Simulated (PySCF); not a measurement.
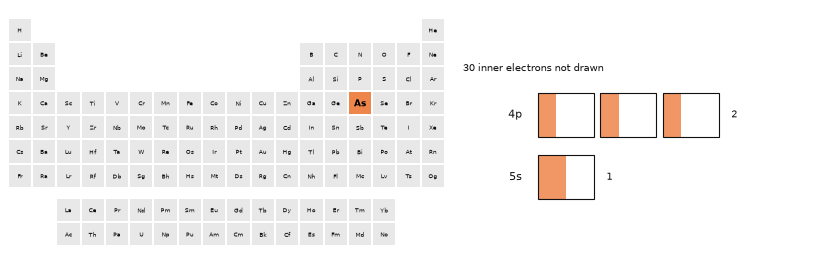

Fig. 1: Left, the place of arsenic in the periodic table; right, the outer shells of the nominal configuration: a box for each of the 2l + 1 orbitals, shaded by the share of the shell that is filled, with the electron count at the right.

# Atomic calculation, with input and output: As

System: As, configuration 1s2 2s2 2p6 3s2 3p6 3d10 4s2 4p2 5s1, multiplicity 4.
Method: unrestricted revPBE, ANO-RCC-VTZP, spin-free X2C-1e, Gaussian nucleus (PySCF).

### Input
```python
from pyscf import gto, scf, dft, mp, cc
import basis_set_exchange as bse
mol = gto.M(atom="As 0 0 0", charge=0, spin=3, symmetry="D2h",
            basis=gto.basis.parse(bse.get_basis("ANO-RCC-VTZP", elements=["As"], fmt="nwchem")),
            nucmod="G")
mf = dft.UKS(mol, xc="PBE_R,PBE").sfx2c1e()
mf.irrep_nelec = {'Ag': (7, 6), 'B1g': (1, 1), 'B2g': (1, 1), 'B3g': (1, 1), 'B1u': (3, 2), 'B2u': (3, 2), 'B3u': (2, 2)}
mf.kernel()
```

The script is an equivalent of what the driver set up; the driver started from orbitals of its own, so the log can be shorter than this script's would be, and it computed the properties (radii, ⟨L²⟩, response) afterwards. It held the occupations shell by shell, which the script's counts by irreducible representation don't always enforce.

### Log (extracts)
```
damping factor = 0
level_shift factor = 0
DIIS = <class 'pyscf.scf.diis.CDIIS'>
diis_start_cycle = 1
diis_space = 10
diis_damp = 0
SCF conv_tol = 1e-09
SCF conv_tol_grad = None
number electrons alpha = 18  beta = 15
XC functionals = PBE_R,PBE
    Y. Zhang and W. Yang.,  Phys. Rev. Lett. 80, 890 (1998)
    J. P. Perdew, K. Burke, and M. Ernzerhof.,  Phys. Rev. Lett. 77, 3865 (1996)
    J. P. Perdew, K. Burke, and M. Ernzerhof.,  Phys. Rev. Lett. 78, 1396 (1997)
cycle= 1 E= -2260.28204397372  delta_E= -0.00858  |g|= 0.118  |ddm|= 0.133
cycle= 2 E= -2260.2830937568  delta_E= -0.00105  |g|= 0.0891  |ddm|= 0.0682
cycle= 3 E= -2260.28484016123  delta_E= -0.00175  |g|= 0.00294  |ddm|= 0.0353
cycle= 4 E= -2260.28484617878  delta_E= -6.02e-06  |g|= 0.000298  |ddm|= 0.00513
cycle= 5 E= -2260.28484685743  delta_E= -6.79e-07  |g|= 7.06e-05  |ddm|= 0.00366
cycle= 6 E= -2260.28484690047  delta_E= -4.3e-08  |g|= 5.56e-06  |ddm|= 0.00111
cycle= 7 E= -2260.28484690065  delta_E= -1.77e-10  |g|= 4.78e-07  |ddm|= 7.16e-05
converged SCF energy = -2260.28484690065  <S^2> = 3.7518743  2S+1 = 4.000937
```

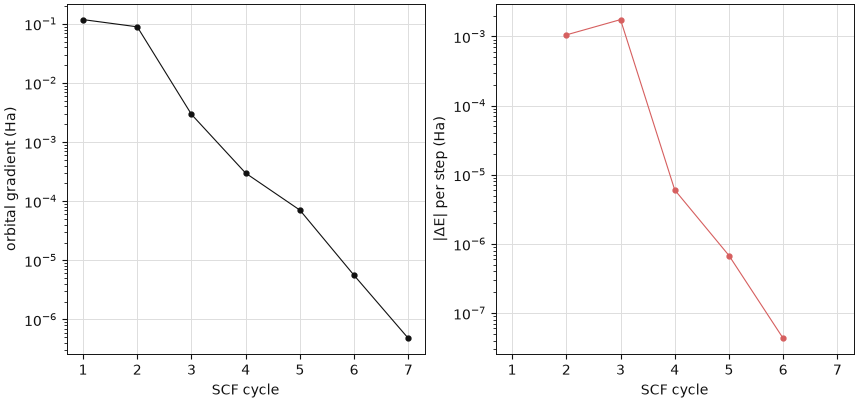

Fig. 2: Convergence: orbital gradient and change of the energy from step to step (the smallest changes aren't drawn) against the SCF cycle. The residual falls at every step. It goes from 0.12 to 4.8×10⁻⁷ in 7 steps.

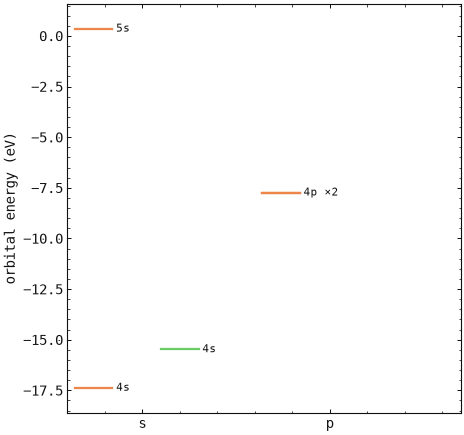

Fig. 3: Orbital energies of the mean field, from the top down to −17.4 eV, by angular momentum, α spin at the left of each column and β at the right; ×n counts the orbitals under one label. Empty levels that the record names by l alone aren't drawn. The highest filled orbital is 5s α at 0.348 eV, the lowest empty one p α at −7.60 eV. A filled level above zero isn't a property of the atom (see the remarks).

### Results in brief

| quantity | value |
| --- | --- |
| outcome | converged; a filled orbital lies above zero |
| total energy | −2260.2848 hartree |
| ⟨S²⟩ | 3.752 |
| ⟨L²⟩ | 2.03 |
| SCF iterations | 7 |
| hardware | 1 CPU thread, shared host |
| CPU time | 0.71 s (integrals apart) |

### Notes

The highest filled orbital (5s, 0.348 eV) lies above zero. Either the basis lacks functions of the right size for that shell or the functional's self-interaction leaves it unbound, so its level and radius depend on the basis and aren't properties of the atom. The driver held the occupations shell by shell, and empty p levels lie below the filled 5s. This is not the ground configuration of the species.
